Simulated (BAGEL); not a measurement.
# PBE0/6-31G(d) (density fitting with qzvpp-jkfit, spherical functions) run of SiCl4 (silicon tetrachloride)

Aim: the energy change on altering one bond length of SiCl4 (silicon tetrachloride) at PBE0/6-31G* (density fitting with qzvpp-jkfit, spherical functions), from 2 runs. 

The results are computed with BAGEL 1.2.2.

4 further runs of the same task are left out: 3 that didn't finish, 1 set aside as unsound or not needed.

### 1 The system as given

SiCl4 has 5 atoms, charge 0, and is taken as a singlet. SMILES: `Cl[Si](Cl)(Cl)Cl`. Geometry: relaxed at GFN2-xTB.

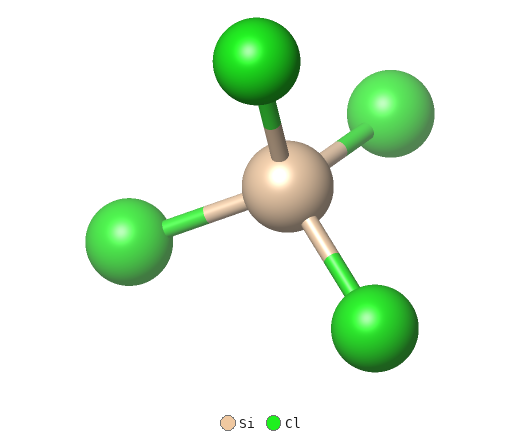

The structure, seen from a chosen angle (silicon light orange, chlorine green).

### 2 A single-point energy at PBE0/6-31G(d) (density fitting with qzvpp-jkfit, spherical functions)

job.json reads:

```json
{ "bagel" : [

{
  "title" : "molecule",
  "basis" : "6-31gs.json",
  "df_basis" : "qzvpp-jkfit",
  "angstrom" : true,
  "geometry" : [
    { "atom" : "Si", "xyz" : [    0.001880,   -0.001400,   -0.000450 ] },
    { "atom" : "Cl", "xyz" : [    0.008380,   -0.016650,    2.013610 ] },
    { "atom" : "Cl", "xyz" : [    1.896760,    0.011570,   -0.682240 ] },
    { "atom" : "Cl", "xyz" : [   -0.956420,    1.646440,   -0.650650 ] },
    { "atom" : "Cl", "xyz" : [   -0.950600,   -1.639970,   -0.680260 ] }
  ]
},
{ "title" : "ks", "xc_func" : "pbe0" },
{ "title" : "print", "file" : "orbitals.molden", "orbitals" : true }

]}
```

The basis set 6-31G* is read from a file made from the Basis Set Exchange's data (not shown).

Started as:

```bash
BAGEL_NUM_THREADS=1 BAGEL job.json > job.out
```

Standard output:

```text
* using 1 threads per process

  ===============================================================
  ===============================================================

  *** Geometry ***

  { "atom" : "Si", "xyz" : [      0.003553,     -0.002646,     -0.000850 ] },
  { "atom" : "Cl", "xyz" : [      0.015836,     -0.031464,      3.805171 ] },
  { "atom" : "Cl", "xyz" : [      3.584357,      0.021864,     -1.289247 ] },
  { "atom" : "Cl", "xyz" : [     -1.807372,      3.111321,     -1.229550 ] },
  { "atom" : "Cl", "xyz" : [     -1.796374,     -3.099094,     -1.285505 ] },

  Number of auxiliary basis functions:      640

  Since a DF basis is specified, we compute 2- and 3-index integrals:
    o Being stored without compression. Storage requirement is 0.041 GB

  Number of basis functions:       90
  Number of electrons      :       82

    * METHOD: MOLECULE                             0.41

  *** Kohn-Sham DFT ***

    * Removing 10379 points whose weight is below 1.00e-10
    * Grid points: 64151

  === Nuclear Repulsion ===
   529.1678267259

       - DIIS with orbital gradients will be used.

  === KS iteration (pbe0 / 6-31gs.json) ===
      0      -2097.56063611          0.15744956           0.45
      1      -2108.02451485          0.11014432           0.42
      2      -2096.02778090          0.15015040           0.42
      3      -2128.65963105          0.03050311           0.42
      4      -2129.14315301          0.02357789           0.42
      5      -2129.57564756          0.01072368           0.41
      6      -2129.66778548          0.00175605           0.41
      7      -2129.67151283          0.00025080           0.41
      8      -2129.67158405          0.00007719           0.41
      9      -2129.67159448          0.00000653           0.39
     10      -2129.67159456          0.00000100           0.41
     11      -2129.67159456          0.00000029           0.42
     12      -2129.67159456          0.00000006           0.41
     13      -2129.67159456          0.00000002           0.42
     14      -2129.67159456          0.00000001           0.42
    * SCF iteration converged.

    * Permanent dipole moment:
           (   -0.005256,     0.004613,     0.001748) a.u.

    * METHOD: KS                                   6.50

    * METHOD: PRINT                                0.01

  ===============================================================
```

Run time: 7.2 s. Hardware: 1 thread of Arm Neoverse V2, shared host; peak memory 0.36 GiB.

### 3 The distorted shape

input.json reads:

```json
{ "bagel": [

{
  "title": "molecule",
  "basis": "6-31gs.json",
  "df_basis": "qzvpp-jkfit",
  "angstrom": true,
  "geometry": [
    { "atom": "Si", "xyz": [   -0.001370,    0.006225,   -1.007488 ] },
    { "atom": "Cl", "xyz": [    0.008380,   -0.016650,    2.013610 ] },
    { "atom": "Cl", "xyz": [    1.893510,    0.019195,   -1.689278 ] },
    { "atom": "Cl", "xyz": [   -0.959670,    1.654065,   -1.657688 ] },
    { "atom": "Cl", "xyz": [   -0.953850,   -1.632345,   -1.687298 ] }
  ]
},
{
  "title": "ks",
  "xc_func": "pbe0",
  "charge": 0
},
{
  "title": "print",
  "file": "orbitals.molden",
  "orbitals": true
}

]}
```

The basis set 6-31G* is read from a file made from the Basis Set Exchange's data (not shown).

Started as:

```bash
BAGEL_NUM_THREADS=1 BAGEL input.json > input.out
```

Standard output:

```text
* using 1 threads per process

  ===============================================================
  ===============================================================

  *** Geometry ***

  { "atom" : "Si", "xyz" : [     -0.002589,      0.011764,     -1.903876 ] },
  { "atom" : "Cl", "xyz" : [      0.015836,     -0.031464,      3.805171 ] },
  { "atom" : "Cl", "xyz" : [      3.578215,      0.036273,     -3.192273 ] },
  { "atom" : "Cl", "xyz" : [     -1.813513,      3.125730,     -3.132576 ] },
  { "atom" : "Cl", "xyz" : [     -1.802515,     -3.084685,     -3.188531 ] },

  Number of auxiliary basis functions:      640

  Since a DF basis is specified, we compute 2- and 3-index integrals:
    o Being stored without compression. Storage requirement is 0.041 GB

  Number of basis functions:       90
  Number of electrons      :       82

    * METHOD: MOLECULE                             0.41

  *** Kohn-Sham DFT ***

    * Removing 9493 points whose weight is below 1.00e-10
    * Grid points: 65037

  === Nuclear Repulsion ===
   479.3172814964

       - DIIS with orbital gradients will be used.

  === KS iteration (pbe0 / 6-31gs.json) ===
      0      -2083.15841922          0.16266762           0.46
      1      -2023.87624708          0.09231164           0.43
      2      -1921.50976499          0.11887290           0.43
      3      -2112.40406431          0.05224145           0.42
      4      -2129.18875816          0.01686888           0.42
      5      -2129.23362094          0.01737273           0.43
      6      -2129.55790729          0.00275555           0.43
      7      -2129.55897360          0.00212907           0.43
      8      -2129.56579196          0.00115367           0.43
      9      -2129.56810847          0.00015394           0.42
     10      -2129.56812604          0.00005950           0.42
     11      -2129.56813076          0.00001526           0.42
     12      -2129.56813114          0.00000448           0.43
     13      -2129.56813117          0.00000093           0.43
     14      -2129.56813117          0.00000042           0.43
     15      -2129.56813117          0.00000010           0.42
     16      -2129.56813117          0.00000004           0.43
     17      -2129.56813117          0.00000002           0.41
     18      -2129.56813117          0.00000001           0.42
    * SCF iteration converged.

    * Permanent dipole moment:
           (    0.002470,    -0.009696,     1.705651) a.u.

    * METHOD: KS                                   8.38

    * METHOD: PRINT                                0.01

  ===============================================================
```

It took 9 s on 1 thread of Arm Neoverse V2, shared host; peak memory 0.36 GiB.

### 4 Results

Level: PBE0/6-31G* (density fitting with qzvpp-jkfit, spherical functions).

```
                                                           quantity           value
                                          first shape: total energy  -2129.67159 Eh
                                         first shape: dipole moment          0.02 D
                                           first shape: HOMO energy        -9.66 eV
                                           first shape: LUMO energy        -0.62 eV
                                         first shape: HOMO–LUMO gap         9.04 eV
                                      distorted shape: total energy  -2129.56813 Eh
                                     distorted shape: dipole moment          4.34 D
                                       distorted shape: HOMO energy        -8.14 eV
                                       distorted shape: LUMO energy        -4.59 eV
                                     distorted shape: HOMO–LUMO gap         3.55 eV
energy change with the Si1–Cl2 bond stretched from 2.014 to 3.021 Å        2.815 eV
```

**Reading.** With the Si1–Cl2 bond stretched from 2.014 to 3.021 Å the energy rises by 2.82 eV (65 kcal/mol). The first shape isn't relaxed at this level, so the change isn't measured from a minimum. A restricted reference can't describe the breaking bond well at this length.
